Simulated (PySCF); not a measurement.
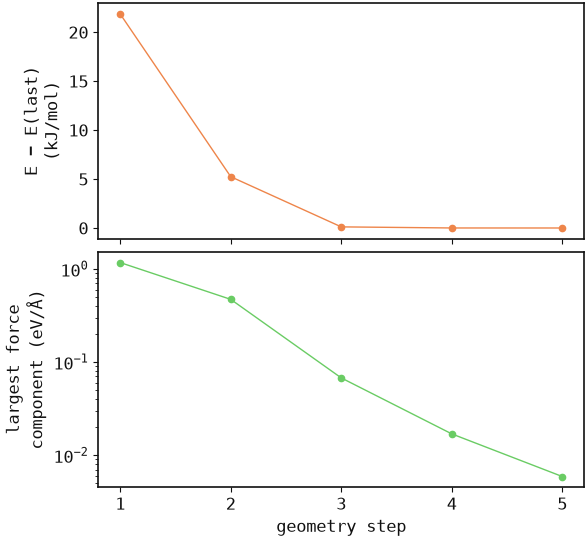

History of a geometry optimisation. The start has point group Cs, which is kept. A held symmetry can leave a saddle point.

TeSBr2 (SMILES [S-][Te+](Br)Br); RKS-based B3LYP, Te def2-SVP with ECP28, S def2-SVP, Br def2-SVP; non-relativistic Hamiltonian with scalar-relativistic core potentials; density fitting in PySCF.

How did it end, and what did it gain?

The optimisation met its thresholds at geometry 5, counting the start as the first. The energy fell by about 22 kJ/mol from the first step to the last. The largest force component goes from about 1.2 eV/Å at the start to 6 × 10⁻³ eV/Å at the end.

Run time: the PySCF run behind this (4 atoms in its input) took 13 s of wall time on 4 threads (processor not recorded).
